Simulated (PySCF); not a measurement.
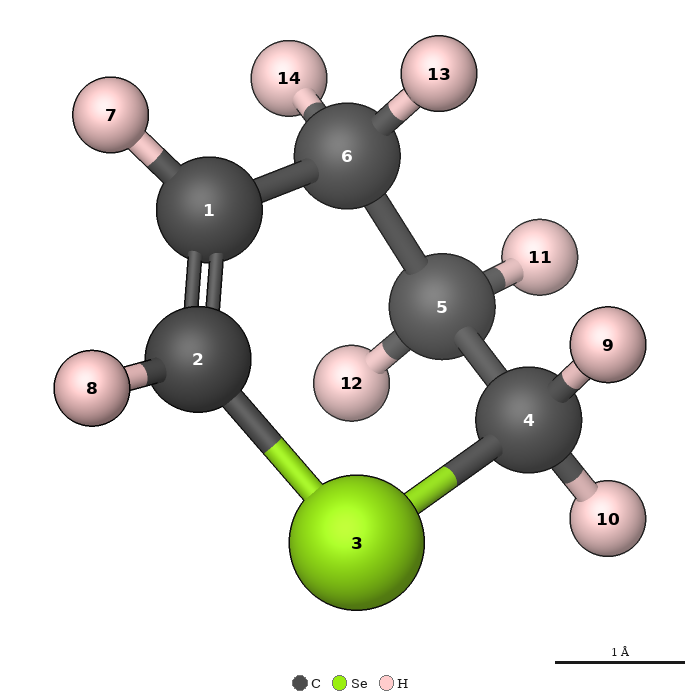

The computed structure is the end point of a GFN2-xTB optimisation. No frequency run is at hand to confirm it as a minimum.

Give these bond angles: C1–C2–Se3, C1–C6–H14, C2–C1–C6, C2–C1–H7, Se3–C2–H8, Se3–C4–H9, Se3–C4–H10, C4–C5–C6, C4–C5–H11, C4–C5–H12, C5–C4–H10, C6–C5–H12.

```csv
angle,degrees
C1–C2–Se3,126.3
C1–C6–H14,108.6
C2–C1–C6,126.6
C2–C1–H7,118.2
Se3–C2–H8,112.2
Se3–C4–H9,107.6
Se3–C4–H10,106.2
C4–C5–C6,112.3
C4–C5–H11,108.8
C4–C5–H12,109.4
C5–C4–H10,111.5
C6–C5–H12,109.2
```

Timing: the calculation behind this (14 atoms in its input) took 61 s (wall time) on one thread (processor not recorded).
